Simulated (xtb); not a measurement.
**Geometry relaxation, with input and output: C₂H₅AsSi (part 1 of 3)**

- system: C₂H₅AsSi
- method: GFN2-xTB (xtb 6.7.1 later snapshot)

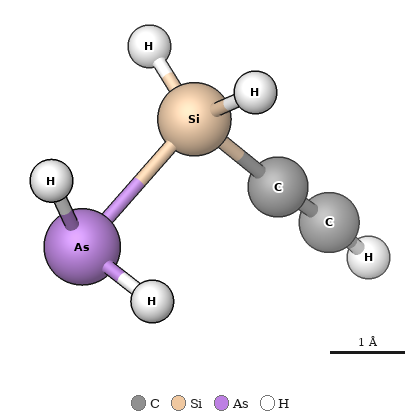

**Figure 1.** The starting structure (ball-and-stick view, seen at a tilt). Bond lengths as drawn: As–H 1.43 to 1.56 Å, As–Si 2.42 Å, C–C 1.22 Å, C–H 1.09 Å, C–Si 1.87 Å and H–Si 1.32 to 1.43 Å.

Results in brief:

```json
{"quantity": "outcome", "value": "converged"}
{"quantity": "electrons treated", "value": "22"}
{"quantity": "total energy", "value": "−10.842367 hartree"}
{"quantity": "dispersion energy", "value": "−0.006047 hartree"}
{"quantity": "basis functions", "value": "33"}
{"quantity": "HOMO", "value": "−10.01 eV"}
{"quantity": "LUMO", "value": "−5.76 eV"}
{"quantity": "dipole moment", "value": "0.42 D"}
{"quantity": "hardware", "value": "1 thread of Arm Neoverse V1, 24 GiB of memory available, shared host"}
{"quantity": "peak memory", "value": "0.072 GiB"}
```

Settings noted for this run: method = gfn2-xtb; task = optimise; x = {"model_hessian": "swart"}; opt_level = tight; partner = base.

The input (input.xyz):
```
9

C      0.538330     0.798160    -2.397630
C      0.484190     0.569420    -1.198910
Si     0.385360     0.487460     0.664320
As    -1.544750    -0.932300     1.024770
H      0.485550     1.010900    -3.461210
H      0.241900     1.684130     1.192090
H      1.556580    -0.230080     1.053670
H     -0.952950    -2.138600     0.530200
H     -1.066670    -1.175950     2.486680
```

File xcontrol:
```
$chrg 0
$spin 0
$opt
   hessian=swart
$end
```

Command:
```bash
xtb input.xyz --input xcontrol --gfn2 -o tight | tee xtb.out
```

Log:
```
* xtb version 6.7.1
   ID    Z sym.   atoms
    1    6 C      1, 2
    2   14 Si     3
    3   33 As     4
    4    1 H      5-9

           -------------------------------------------------
          |                Calculation Setup                |
           -------------------------------------------------

          program call               : xtb input.xyz --input xcontrol --gfn2 -o tight
          coordinate file            : input.xyz
          omp threads                :                     1

           -------------------------------------------------
          |                 G F N 2 - x T B                 |
           -------------------------------------------------

      * Hamiltonian:
        H0-scaling (s, p, d)           1.850000    2.230000    2.230000
        zeta-weighting                 0.500000
      * Dispersion:
        s8                             2.700000
        a1                             0.520000
        a2                             5.000000
        s9                             5.000000
      * Repulsion:
        kExp                           1.500000    1.000000
        rExp                           1.000000
      * Coulomb:
        alpha                          2.000000
        third order                    shell-resolved
        anisotropic                    true
        a3                             3.000000
        a5                             4.000000
        cn-shift                       1.200000
        cn-exp                         4.000000
        max-rad                        5.000000

          ...................................................
          :                      SETUP                      :
          :.................................................:
          :  # basis functions                  33          :
          :  # atomic orbitals                  31          :
          :  # shells                           15          :
          :  # electrons                        22          :
          :  max. iterations                   250          :
          :  Hamiltonian                  GFN2-xTB          :
          :  restarted?                      false          :
          :  GBSA solvation                  false          :
          :  PC potential                    false          :
          :  electronic temp.          300.0000000     K    :
          :  accuracy                    1.0000000          :
          :  -> integral cutoff          0.2500000E+02      :
          :  -> integral neglect         0.1000000E-07      :
          :  -> SCF convergence          0.1000000E-05 Eh   :
          :  -> wf. convergence          0.1000000E-03 e    :
          :  Broyden damping             0.4000000          :
          :  net charge                          0          :
          :  unpaired electrons                  0          :
          ...................................................

 iter      E             dE          RMSdq      gap      omega  full diag
   1    -10.9077070 -0.109077E+02  0.119E+01    4.51       0.0  T
   2    -10.9828134 -0.751065E-01  0.590E+00    3.67       1.0  T
   3    -11.0050135 -0.222001E-01  0.350E+00    4.07       1.0  T
   4    -10.9994314  0.558207E-02  0.166E+00    3.90       1.0  T
   5    -11.0060547 -0.662322E-02  0.906E-01    3.91       1.0  T
   6    -11.0106692 -0.461453E-02  0.246E-01    3.97       1.0  T
   7    -11.0107798 -0.110644E-03  0.114E-01    3.95       1.0  T
   8    -11.0107861 -0.625892E-05  0.225E-02    3.95       1.5  T
   9    -11.0107862 -0.792725E-07  0.108E-02    3.95       3.1  T
  10    -11.0107864 -0.233697E-06  0.475E-03    3.95       7.0  T
  11    -11.0107864  0.102241E-08  0.254E-03    3.95      13.1  T
  12    -11.0107864 -0.126205E-07  0.342E-04    3.95      97.6  T
  13    -11.0107864 -0.152840E-09  0.151E-04    3.95     220.6  T

   *** convergence criteria satisfied after 13 iterations ***

         #    Occupation            Energy/Eh            Energy/eV
      -------------------------------------------------------------
         1        2.0000           -0.7229979             -19.6738
       ...           ...                  ...                  ...
         5        2.0000           -0.4457577             -12.1297
         6        2.0000           -0.4366267             -11.8812
         7        2.0000           -0.4290655             -11.6755
         8        2.0000           -0.4152815             -11.3004
         9        2.0000           -0.4092464             -11.1362
        10        2.0000           -0.4041215             -10.9967
        11        2.0000           -0.3570613              -9.7161 (HOMO)
        12                         -0.2119228              -5.7667 (LUMO)
        13                         -0.2067280              -5.6254
        14                         -0.1889788              -5.1424
        15                         -0.1683664              -4.5815
        16                         -0.1432618              -3.8984
       ...                                ...                  ...
        31                          1.3623110              37.0704
      -------------------------------------------------------------
                  HL-Gap            0.1451385 Eh            3.9494 eV
             Fermi-level           -0.2844921 Eh           -7.7414 eV

 SCC (total)                   0 d,  0 h,  0 min,  0.005 sec
 SCC setup                      ...        0 min,  0.000 sec (  1.311%)
 Dispersion                     ...        0 min,  0.000 sec (  0.815%)
 classical contributions        ...        0 min,  0.000 sec (  0.131%)
 integral evaluation            ...        0 min,  0.001 sec ( 12.810%)
 iterations                     ...        0 min,  0.003 sec ( 60.574%)
 molecular gradient             ...        0 min,  0.001 sec ( 22.915%)
 printout                       ...        0 min,  0.000 sec (  1.216%)

         :::::::::::::::::::::::::::::::::::::::::::::::::::::
         ::                     SUMMARY                     ::
         :::::::::::::::::::::::::::::::::::::::::::::::::::::
         :: total energy             -10.822336548380 Eh    ::
         :: gradient norm              0.159950381955 Eh/a0 ::
         :: HOMO-LUMO gap              3.949420494656 eV    ::
         ::.................................................::
         :: SCC energy               -11.010782644124 Eh    ::
         :: -> isotropic ES            0.013210550848 Eh    ::
         :: -> anisotropic ES         -0.000900266106 Eh    ::
         :: -> anisotropic XC          0.011221554172 Eh    ::
         :: -> dispersion             -0.005948756243 Eh    ::
         :: repulsion energy           0.188446095744 Eh    ::
         :: add. restraining           0.000000000000 Eh    ::
         :: total charge              -0.000000000000 e     ::
         :::::::::::::::::::::::::::::::::::::::::::::::::::::

      -----------------------------------------------------------
     |                   =====================                   |
     |                        A N C O P T                        |
     |                   =====================                   |
     |               Approximate Normal Coordinate               |
     |                Rational Function Optimizer                |
      -----------------------------------------------------------

          ...................................................
          :                      SETUP                      :
          :.................................................:
          :   optimization level             tight          :
          :   max. optcycles                   200          :
          :   ANC micro-cycles                  20          :
          :   degrees of freedom                21          :
          :.................................................:
          :   RF solver                   davidson          :
          :   write xtbopt.log                true          :
          :   linear?                        false          :
          :   energy convergence         0.1000000E-05 Eh   :
          :   grad. convergence          0.8000000E-03 Eh/α :
          :   maximum RF displ.          1.0000000          :
          :   Hlow (freq-cutoff)         0.1000000E-01      :
          :   Hmax (freq-cutoff)         5.0000000          :
          :   S6 in model hess.         20.0000000          :
          ...................................................

generating ANC from exact Hessian ...
Using Swart-Hessian
 Shifting diagonal of input Hessian by    0.0000000000000000
 Lowest  eigenvalues of input Hessian
    0.000000    0.000000    0.000000    0.000000    0.000000    0.000000
    0.013674    0.023362    0.070682    0.115182    0.120170    0.145266
    0.156754    0.174221    0.233918    0.255984    0.291995    0.381282
 Highest eigenvalues
    0.917038    1.079782    1.191260    1.312917    1.343645    1.783968

........................................................................
.............................. CYCLE    1 ..............................
........................................................................

 iter      E             dE          RMSdq      gap      omega  full diag
   1    -11.0107864 -0.110108E+02  0.107E-04    3.95       0.0  T
   2    -11.0107864 -0.545519E-11  0.494E-05    3.95     674.6  T
   3    -11.0107864 -0.627232E-11  0.321E-05    3.95    1037.0  T
     SCC iter.                  ...        0 min,  0.001 sec
     gradient                   ...        0 min,  0.001 sec
 * total energy  :   -10.8223365 Eh     change       -0.9306333E-11 Eh
   gradient norm :     0.1599507 Eh/α   predicted     0.0000000E+00 (-100.00%)
   displ. norm   :     0.1808003 α      lambda       -0.2465723E-01
   maximum displ.:     0.0749508 α      in ANC's #17, #14, #18, ...

........................................................................
.............................. CYCLE    2 ..............................
........................................................................

 iter      E             dE          RMSdq      gap      omega  full diag
   1    -11.0204099 -0.110204E+02  0.628E-01    4.09       0.0  T
   2    -11.0204696 -0.596227E-04  0.470E-01    4.11       1.0  T
   3    -11.0203703  0.992550E-04  0.183E-01    4.09       1.0  T
   4    -11.0204423 -0.719814E-04  0.129E-01    4.11       1.0  T
   5    -11.0204588 -0.165058E-04  0.755E-02    4.11       1.0  T
   6    -11.0204936 -0.347972E-04  0.151E-02    4.10       2.2  T
   7    -11.0204937 -0.815323E-07  0.669E-03    4.10       5.0  T
   8    -11.0204937 -0.120979E-07  0.204E-03    4.10      16.3  T
   9    -11.0204937 -0.226083E-08  0.172E-03    4.10      19.4  T
  10    -11.0204937 -0.193353E-08  0.121E-04    4.10     276.1  T
  11    -11.0204937 -0.566835E-11  0.548E-05    4.10     608.4  T
     SCC iter.                  ...        0 min,  0.002 sec
     gradient                   ...        0 min,  0.001 sec
 * total energy  :   -10.8374493 Eh     change       -0.1511279E-01 Eh
   gradient norm :     0.0552502 Eh/α   predicted    -0.1273163E-01 ( -15.76%)
   displ. norm   :     0.1113173 α      lambda       -0.4934961E-02
   maximum displ.:     0.0471079 α      in ANC's #14, #4, #3, ...

........................................................................
.............................. CYCLE    3 ..............................
........................................................................

 iter      E             dE          RMSdq      gap      omega  full diag
   1    -11.0203555 -0.110204E+02  0.355E-01    4.10       0.0  T
   2    -11.0203791 -0.236227E-04  0.266E-01    4.12       1.0  T
   3    -11.0203632  0.158802E-04  0.106E-01    4.11       1.0  T
   4    -11.0203670 -0.376676E-05  0.802E-02    4.12       1.0  T
   5    -11.0203828 -0.158533E-04  0.391E-02    4.12       1.0  T
   6    -11.0203893 -0.647697E-05  0.932E-03    4.12       3.6  T
   7    -11.0203894 -0.798734E-07  0.586E-03    4.12       5.7  T
   8    -11.0203894 -0.113663E-07  0.119E-03    4.12      28.0  T
   9    -11.0203894 -0.534062E-09  0.104E-03    4.12      32.0  T
  10    -11.0203894 -0.642460E-09  0.812E-05    4.12     410.5  T
  11    -11.0203894 -0.295763E-11  0.417E-05    4.12     799.4  T
     SCC iter.                  ...        0 min,  0.002 sec
     gradient                   ...        0 min,  0.001 sec
 * total energy  :   -10.8408031 Eh     change       -0.3353791E-02 Eh
   gradient norm :     0.0241871 Eh/α   predicted    -0.2498056E-02 ( -25.52%)
   displ. norm   :     0.1200344 α      lambda       -0.1783599E-02
   maximum displ.:     0.0549626 α      in ANC's #1, #2, #3, ...

........................................................................
.............................. CYCLE    4 ..............................
........................................................................

 iter      E             dE          RMSdq      gap      omega  full diag
   1    -11.0231067 -0.110231E+02  0.339E-01    4.16       0.0  T
   2    -11.0231230 -0.162498E-04  0.237E-01    4.18       1.0  T
   3    -11.0231136  0.940448E-05  0.945E-02    4.18       1.0  T
   4    -11.0231112  0.238744E-05  0.763E-02    4.18       1.0  T
   5    -11.0231274 -0.161640E-04  0.334E-02    4.18       1.0  T
   6    -11.0231296 -0.218824E-05  0.938E-03    4.18       3.6  T
   7    -11.0231297 -0.160250E-06  0.565E-03    4.18       5.9  T
   8    -11.0231297 -0.128934E-07  0.102E-03    4.18      32.6  T
   9    -11.0231297 -0.154966E-09  0.847E-04    4.18      39.4  T
  10    -11.0231297 -0.421112E-09  0.867E-05    4.18     384.5  T
     SCC iter.                  ...        0 min,  0.002 sec
     gradient                   ...        0 min,  0.001 sec
 * total energy  :   -10.8418163 Eh     change       -0.1013193E-02 Eh
   gradient norm :     0.0115350 Eh/α   predicted    -0.9046481E-03 ( -10.71%)
   displ. norm   :     0.0654239 α      lambda       -0.3343985E-03
   maximum displ.:     0.0439648 α      in ANC's #1, #5, #3, ...

........................................................................
.............................. CYCLE    5 ..............................
........................................................................
```

The xtb run behind this (9 atoms in its input) took 0.09 s (wall time) on one thread of Arm Neoverse V1. The machine was shared with other jobs, which can slow a run.
